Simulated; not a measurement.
# 2H-MoS₂ 5 layers, 2H (AA') from above and from the side

2H-MoS₂ 5 layers, 2H (AA'); a = 3.150 Å in the plane. The picture shows the structure after relaxing cell and atoms with PBE with D3(BJ) dispersion.

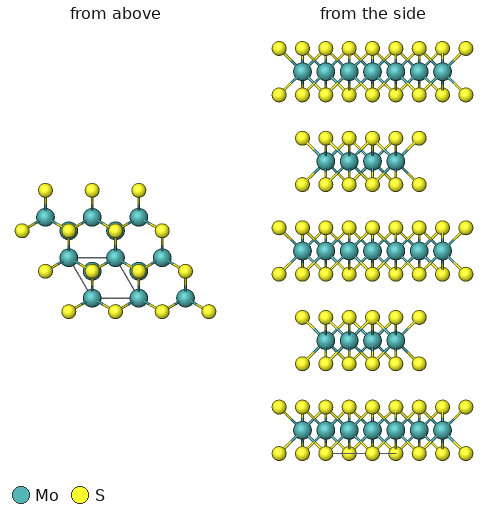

Five layers lie on one another. The gap between them, from the highest nuclei of one to the lowest of the next, measures 2.91 or 2.92 Å, and no bonds cross it. The closest atoms on its two sides are 3.44 Å apart. Each Mo has six S neighbours, 2.40 Å away, at the corners of a trigonal prism. Seen from above, the lower neighbours of Mo hide right under the upper ones, as in any trigonal prism that stands upright.

Run time: 6.9 min on 4 threads of Arm Neoverse V1, shared host (cell relaxation, PBE-D3(BJ), MoS2, 15 atoms, k-mesh 12×12×1, cutoff 420 eV).
